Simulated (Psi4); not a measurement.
Single-point calculation, with input and output: PH₃

The run: single-point calculation of PH₃. Method and program: CASSCF/6-31G**, RHF (Psi4 1.11).

The geometry comes from this level: PBE0-D4/def2-TZVP.

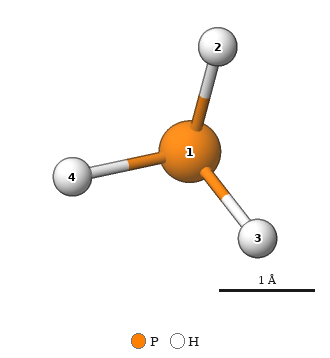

The structure as given in the input (ball-and-stick view, seen on its broad side; atoms are numbered from 1 in the order of the input). Bond lengths as drawn: H–P 1.42 Å.

Input file (h3p.dat)
```
memory 1.6 GB

molecule molecule1 {
  0 1
  P
  H 1 r2
  H 1 r3 2 a3
  H 1 r4 3 a4 2 d4

  r2 = 1.419782
  r3 = 1.419768
  a3 = 93.0914
  r4 = 1.419738
  a4 = 93.10704
  d4 = -93.27822
  symmetry c1
  no_reorient
  no_com
}

set globals {
  reference rhf
  scf_type pk
  restricted_docc [6]
  mcscf_type conv
  mcscf_algorithm ts
  mcscf_maxiter 60
  active [5]
  nat_orbs true
}

E, wfn = energy('casscf/6-31G**', return_wfn=True)
```

Machine: 1 thread of Intel Xeon (Sapphire Rapids), 64 GiB of memory available, shared host.

Launch command:
```bash
psi4 h3p.dat h3p.out -n 1
```

What the program printed
```
Psi4 1.11 release

   => Loading Basis Set <=

    Name: 6-31G**
    Role: ORBITAL
    Keyword: BASIS

         ---------------------------------------------------------
                                   SCF
                              RHF Reference
                        1 Threads,   1525 MiB Core
         ---------------------------------------------------------

  ==> Geometry <==

    Molecular point group: c1
    Full point group: C1

    Geometry (in Angstrom), charge = 0, multiplicity = 1:

       Center              X                  Y                   Z               Mass
    ------------   -----------------  -----------------  -----------------  -----------------
         P           -0.041956533481    -0.039619341630    -0.037542032593    30.973761998420
         H           -0.041956533481    -0.039619341630     1.382239967407     1.007825032230
         H           -0.041956533481     1.378082578210    -0.114108606940     1.007825032230
         H            1.373374670687    -0.120831188417    -0.114341818353     1.007825032230

  Running in c1 symmetry.

  Rotational constants: A =      4.44589  B =      4.44523  C =      3.93621 [cm^-1]
  Rotational constants: A = 133284.41144  B = 133264.50797  C = 118004.63402 [MHz]
  Nuclear repulsion =   17.542619192579121

  Charge       = 0
  Multiplicity = 1
  Electrons    = 18
  Nalpha       = 9
  Nbeta        = 9

  ==> Algorithm <==

  SCF Algorithm Type is PK.
  DIIS enabled.
  MOM disabled.
  Fractional occupation disabled.
  Guess Type is SAD.
  Energy threshold   = 1.00e-08
  Density threshold  = 1.00e-08
  Integral threshold = 1.00e-12

  ==> Primary Basis <==

  Basis Set: 6-31G**
    Blend: 6-31G**
    Number of shells: 17
    Number of basis functions: 34
    Number of Cartesian functions: 34
    Spherical Harmonics?: false
    Max angular momentum: 2

  ==> Integral Setup <==

  Using in-core PK algorithm.
   Calculation information:
      Number of atoms:                   4
      Number of AO shells:              17
      Number of primitives:             42
      Number of atomic orbitals:        34
      Number of basis functions:        34

      Integral cutoff                 1.00e-12
      Number of threads:                 1

  Performing in-core PK
  Using 354620 doubles for integral storage.
  We computed 11781 shell quartets total.
  Whereas there are 11781 unique shell quartets.

  ==> DiskJK: Disk-Based J/K Matrices <==

    J tasked:                  Yes
    K tasked:                  Yes
    wK tasked:                  No
    Memory [MiB]:             1144
    Schwarz Cutoff:          1E-12

  Minimum eigenvalue in the overlap matrix is 1.0517759437E-02.
  Reciprocal condition number of the overlap matrix is 2.1509782021E-03.
    Using symmetric orthogonalization.

  ==> Pre-Iterations <==

  SCF Guess: Superposition of Atomic Densities via on-the-fly atomic UHF (no occupation information).

   -------------------------
    Irrep   Nso     Nmo
   -------------------------
     A         34      34
   -------------------------
    Total      34      34
   -------------------------

  ==> Iterations <==

                        Total Energy        Delta E     RMS |[F,P]|

   @RHF iter SAD:  -342.06041224670741   -3.42060e+02   0.00000e+00
   @RHF iter   1:  -342.42576504383840   -3.65353e-01   4.57512e-03 ADIIS/DIIS
   @RHF iter   2:  -342.45114463208893   -2.53796e-02   1.40683e-03 ADIIS/DIIS
   @RHF iter   3:  -342.45317176093783   -2.02713e-03   4.12244e-04 ADIIS/DIIS
   @RHF iter   4:  -342.45349476663836   -3.23006e-04   5.28786e-05 DIIS
   @RHF iter   5:  -342.45349911003422   -4.34340e-06   8.15172e-06 DIIS
   @RHF iter   6:  -342.45349922117322   -1.11139e-07   1.75104e-06 DIIS
   @RHF iter   7:  -342.45349922734596   -6.17274e-09   2.44131e-07 DIIS
   @RHF iter   8:  -342.45349922746038   -1.14426e-10   3.09601e-08 DIIS
   @RHF iter   9:  -342.45349922746220   -1.81899e-12   4.61665e-09 DIIS
  Energy and wave function converged.

  ==> Post-Iterations <==

    Orbital Energies [Eh]
    ---------------------

    Doubly Occupied:

       1A    -79.937398     2A     -7.489356     3A     -5.383326
       4A     -5.383326     5A     -5.381755     6A     -0.856532
       7A     -0.520231     8A     -0.520189     9A     -0.387782

    Virtual:

      10A      0.165802    11A      0.165826    12A      0.274067
      13A      0.445469    14A      0.445480    15A      0.452254
      16A      0.537270    17A      0.873778    18A      0.873781
      19A      0.893261    20A      0.893272    21A      0.900727
      22A      1.207104    23A      1.435537    24A      1.435606
      25A      2.262712    26A      2.316504    27A      2.316526
      28A      2.472875    29A      2.472878    30A      2.531329
      31A      2.965319    32A      3.113428    33A      3.113559
      34A      3.957008

    Final Occupation by Irrep:
              A
    DOCC [     9 ]
    NA   [     9 ]
    NB   [     9 ]

  @RHF Final Energy:  -342.45349922746220

   => Energetics <=

    Nuclear Repulsion Energy =             17.5426191925791208
    One-Electron Energy =                -508.2724462777114240
    Two-Electron Energy =                 148.2763278576700827
    Total Energy =                       -342.4534992274622027

Computation Completed

Properties will be evaluated at   0.000000,   0.000000,   0.000000 [a0]

Properties computed using the SCF density matrix

 Multipole Moments:

 ------------------------------------------------------------------------------------
     Multipole            Electronic (a.u.)      Nuclear  (a.u.)        Total (a.u.)
 ------------------------------------------------------------------------------------

 L = 1.  Multiply by 2.5417464519 to convert [e a0] to [Debye]
 Dipole X            :         -1.0568154            1.2474339            0.1906185
 Dipole Y            :         -0.9980297            1.1779455            0.1799159
 Dipole Z            :         -0.9457514            1.1161838            0.1704324
 Magnitude           :                                                    0.3126537

 ------------------------------------------------------------------------------------

	total time  =          0 seconds =       0.00 minutes
 MINTS: Wrapper to libmints.

   Calculation information:
      Number of threads:                 1
      Number of atoms:                   4
      Number of AO shells:              17
      Number of SO shells:              17
      Number of primitives:             42
      Number of atomic orbitals:        34
      Number of basis functions:        34

      Number of irreps:                  1
      Integral cutoff                 1.00e-12
      Number of functions per irrep: [  34 ]

 OEINTS: Overlap, kinetic, potential, dipole, and quadrupole integrals
         stored in file 35.

      Computing two-electron integrals...done
      Computed 120296 non-zero two-electron integrals.
        Stored in file 33.

 MINTS: Wrapper to libmints.

   Calculation information:
      Number of threads:                 1
      Number of atoms:                   4
      Number of AO shells:              17
      Number of SO shells:              17
      Number of primitives:             42
      Number of atomic orbitals:        34
      Number of basis functions:        34

      Number of irreps:                  1
      Integral cutoff                 1.00e-12
      Number of functions per irrep: [  34 ]

 OEINTS: Overlap, kinetic, potential, dipole, and quadrupole integrals
         stored in file 35.

      Computing two-electron integrals...done
      Computed 120296 non-zero two-electron integrals.
        Stored in file 33.

         ---------------------------------------------------------
                Multi-Configurational Self-Consistent Field
                            (a 'D E T C I' module)

         ---------------------------------------------------------

   ==> Parameters <==

    EX LEVEL       =        6      H0 BLOCKSIZE  =     1000
    VAL EX LEVEL   =        0      H0 GUESS SIZE =     1000
    H0COUPLINGSIZE =        0      H0 COUPLING   =       NO
    MAXITER        =       12      NUM PRINT     =       20
    NUM ROOTS      =        1      ICORE         =        1
    PRINT LVL      =        1      FCI           =      YES
    R CONV         = 1.00e-07      MIXED         =      YES
    E CONV         = 1.00e-06      MIXED4        =      YES
    R4S            =       NO      REPL OTF      =       NO
    DIAG METHOD    =      SEM      FOLLOW ROOT   =        0
    PRECONDITIONER = DAVIDSON      UPDATE        = DAVIDSON
    S              =   0.0000      Ms0           =      YES
    GUESS VECTOR   =  H0BLOCK      OPENTYPE      =     NONE
    COLLAPSE SIZE  =        1      HD AVG        = EVANGELISTI
    MAX NUM VECS   =       13      REF SYM       =     AUTO
    IOPEN        =       NO

    EX ALLOW       =  1  1  1  1  1  1
    STATE AVERAGE  =  0(1.00)

   ==> CI Orbital and Space information <==

   ------------------------------------
               Space    Total     A
   ------------------------------------
                 Nso       34    34
                 Nmo       34    34
               Ndocc        9     9
               Nsocc        0     0
   ------------------------------------
               MCSCF Spaces
   ------------------------------------
         Frozen DOCC        0     0
     Restricted DOCC        6     6
              Active        5     5
     Restricted UOCC       23    23
         Frozen UOCC        0     0
   ------------------------------------

   ==> Setting up CI strings <==

    There are 10 alpha and 10 beta strings
    The CI space requires 100 (1.00E+02) determinants and 1 blocks

   ==> Setting up MCSCF integrals <==

  Using in-core PK algorithm.
   Calculation information:
      Number of atoms:                   4
      Number of AO shells:              17
      Number of primitives:             42
      Number of atomic orbitals:        34
      Number of basis functions:        34

      Integral cutoff                 1.00e-12
      Number of threads:                 1

  Performing in-core PK
  Using 354620 doubles for integral storage.
  We computed 11781 shell quartets total.
  Whereas there are 11781 unique shell quartets.

  ==> DiskJK: Disk-Based J/K Matrices <==

    J tasked:                  Yes
    K tasked:                  Yes
    wK tasked:                  No
    Memory [MiB]:             1220
    Schwarz Cutoff:          1E-12

   ==> Starting MCSCF iterations <==

        Iter         Total Energy       Delta E   Orb RMS    CI RMS  NCI NORB
   @MCSCF  1:   -342.466357633964   -1.2858e-02  2.40e-03  2.02e-13    1    1  Initial CI
   @MCSCF  2:   -342.478707673244   -1.2350e-02  2.48e-03  1.69e-06    5    1  TS
   @MCSCF  3:   -342.479725321433   -1.0176e-03  7.15e-04  7.28e-07    5    1  TS
   @MCSCF  4:   -342.479930147694   -2.0483e-04  3.01e-04  4.00e-07    5    1  TS, DIIS
   @MCSCF  5:   -342.480005359255   -7.5212e-05  2.14e-04  2.57e-07    5    1  TS, DIIS
   @MCSCF  6:   -342.480067448910   -6.2090e-05  1.34e-04  3.20e-08    6    1  TS, DIIS
   @MCSCF  7:   -342.480080247996   -1.2799e-05  3.08e-05  1.86e-08    6    1  TS, DIIS
   @MCSCF  8:   -342.480082387165   -2.1392e-06  1.81e-05  8.13e-09    6    1  TS, DIIS
   @MCSCF  9:   -342.480082713509   -3.2634e-07  9.39e-06  5.37e-09    6    1  TS, DIIS
   @MCSCF 10:   -342.480082737569   -2.4060e-08  5.56e-06  6.04e-09    5    1  TS, DIIS

          @MCSCF has converged!

   @MCSCF Final Energy: -342.480082737569319

   Computing CI Natural Orbitals

   ==> Starting CI iterations <==

    H0 Block Eigenvalue = -342.48008274

    Simultaneous Expansion Method (Block Davidson Method)
    Using 1 initial trial vectors

     Iter   Root       Total Energy       Delta E      C RMS

   @CI  0:     0   -342.480082737569   -8.1733E+00   3.1055E-13
    Warning: Norm of correction (root 0) is < 1.0E-13
   @CI  1:     0   -342.480082737569   0.0000E+00   4.6131E-13 c

   ==> Energetics <==

    SCF energy =         -342.453499227462203
    Total MCSCF energy = -342.480082737569319

   ==> MCSCF root 0 information <==

    MCSCF Root 0 energy =  -342.480082737569376

   Active Space Natural occupation numbers:

         A   1.988427         A   1.988417         A   1.968097
         A   0.027533         A   0.027527

   The 20 most important determinants:

    *   1    0.986225  (    0,    0)  7AX 8AX 9AX
    *   2   -0.083508  (    1,    1)  7AX 8AX 10AX
    *   3   -0.083499  (    4,    4)  7AX 8AX 11AX
    *   4   -0.059441  (    2,    2)  7AX 9AX 10AX
    *   5   -0.059416  (    6,    6)  8AX 9AX 11AX
    *   6   -0.023531  (    2,    6)  7AA 8AB 9AX 10AA 11AB
    *   7   -0.023531  (    6,    2)  7AB 8AA 9AX 10AB 11AA
    *   8   -0.019910  (    3,    5)  7AB 8AA 9AX 10AA 11AB
    *   9   -0.019910  (    5,    3)  7AA 8AB 9AX 10AB 11AA
    *  10   -0.018561  (    2,    4)  7AX 8AB 9AA 10AA 11AB
    *  11   -0.018561  (    4,    2)  7AX 8AA 9AB 10AB 11AA
    *  12   -0.018555  (    1,    5)  7AX 8AA 9AB 10AA 11AB
    *  13   -0.018555  (    5,    1)  7AX 8AB 9AA 10AB 11AA
    *  14    0.018546  (    4,    6)  7AA 8AX 9AB 11AX
    *  15    0.018546  (    6,    4)  7AB 8AX 9AA 11AX
    *  16   -0.018537  (    1,    3)  7AA 8AX 9AB 10AX
    *  17   -0.018537  (    3,    1)  7AB 8AX 9AA 10AX
    *  18   -0.015991  (    5,    5)  7AX 9AX 11AX
    *  19   -0.015985  (    3,    3)  8AX 9AX 10AX
    *  20    0.010946  (    4,    5)  7AX 8AA 9AB 11AX

Properties will be evaluated at   0.000000,   0.000000,   0.000000 [a0]

Properties computed using the CASSCF density matrix

 Multipole Moments:

 ------------------------------------------------------------------------------------
     Multipole            Electronic (a.u.)      Nuclear  (a.u.)        Total (a.u.)
 ------------------------------------------------------------------------------------

 L = 1.  Multiply by 2.5417464519 to convert [e a0] to [Debye]
 Dipole X            :         -1.0567048            1.2474339            0.1907291
 Dipole Y            :         -0.9979151            1.1779455            0.1800304
 Dipole Z            :         -0.9456376            1.1161838            0.1705463
 Magnitude           :                                                    0.3128491

 ------------------------------------------------------------------------------------

    Psi4 run time: 0:00:01.16
```

Key numbers

```csv
quantity,value
outcome,converged
total energy,−342.480083 hartree
SCF energy,−342.453499 hartree
CASSCF energy,−342.480083 hartree
correlation energy,−0.026584 hartree
basis functions,34
wall time,2.1 s
peak memory,0.2 GiB
```

Remarks

The record of the run, not the program, notes: active space taken by orbital order; may be a local solution.
